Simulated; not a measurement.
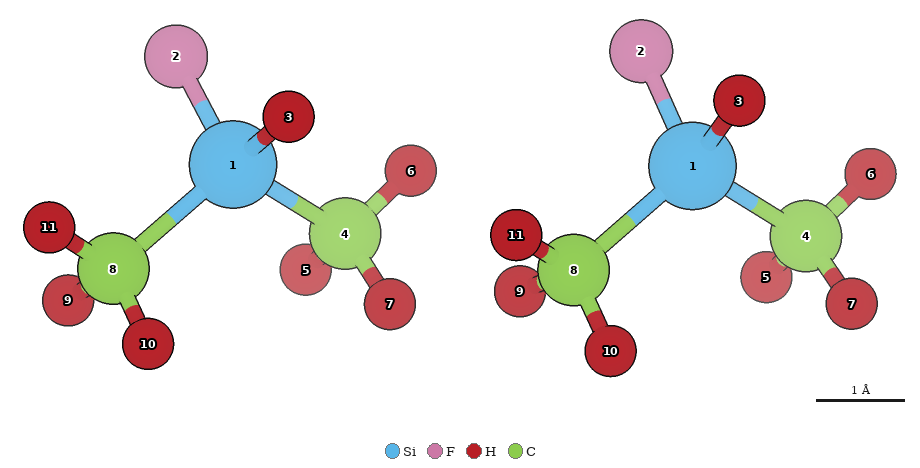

Two geometries of C$_{2}$H$_{7}$FSi, drawn at one scale. One is the start of a relaxation, the other its converged end. The picture is a ball-and-stick view, seen at a tilt.

These are results of RHF/6-31G*, not measurements. Set-up: no spin polarisation; force threshold 0.03 eV/Å; at most 50 steps.

Question: Which of the two is the end point?

Answer: The left one is the relaxed one. The run was meant to prepare an end point of a later path (reaction) calculation, from a guessed geometry; whether the relaxed structure still is that end point isn't judged here. H3 moves most after the best rigid fit: 0.24 Å. By element the largest moves are H 0.24 Å, F 0.14 Å, C 0.04 Å, Si 0.02 Å. Among the contacts that change: Si1–H3 1.445 → 1.475 Å, Si1–F2 1.585 → 1.604 Å. Among the angles between lasting bonds that change: F2–Si1–H3 91.7° → 106.9°, H3–Si1–C4 114.1° → 110.4°, F2–Si1–C4 111.9° → 108.4°. The energy falls by 0.249 eV in 5 geometry steps. Largest force component: 1.3 eV/Å at the start, 0.0079 eV/Å at the end.

Limits of the set-up: Hartree-Fock leaves out electron correlation.

The run behind this (11 atoms in its input) took 9.8 s of wall time on one thread of Arm Neoverse V2, with a peak memory of 0.14 GiB. Command: `dft run input.yaml --threads 1 --pin off --max-ram 2048MiB --backend cpu --events-out ev --progress --plain --runs-dir out`. The host was shared, and the program was a development build.
